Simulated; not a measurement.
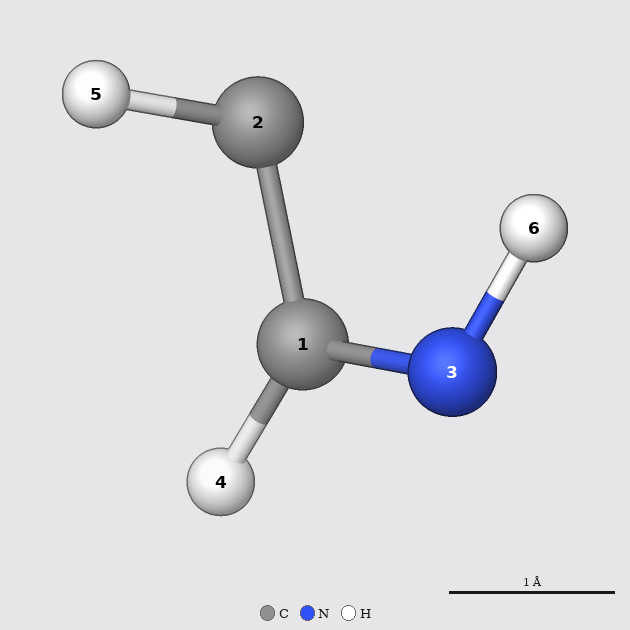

The view is orthographic, and the bar gives the scale. The computed structure is the end point of a PBE0-D4/def2-TZVP optimisation. No frequency run is at hand to confirm it as a minimum.

Write Cartesian coordinates in Å in the frame of the picture: x to the right, y up, z towards the viewer, origin at the mean of the atomic positions.

```xyz
6
C2H3N
C   -0.05  -0.43  -0.36
C   -0.32   0.92  -0.27
N    0.86  -0.60   0.55
H   -0.55  -1.27  -0.84
H   -1.31   1.10   0.19
H    1.36   0.28   0.74
```

Cost: the PBE0-D4/def2-TZVP run behind this (6 atoms in its input) took 11 s of wall time on 2 threads of AMD EPYC 7B13. The host was shared, and the program was a development build.
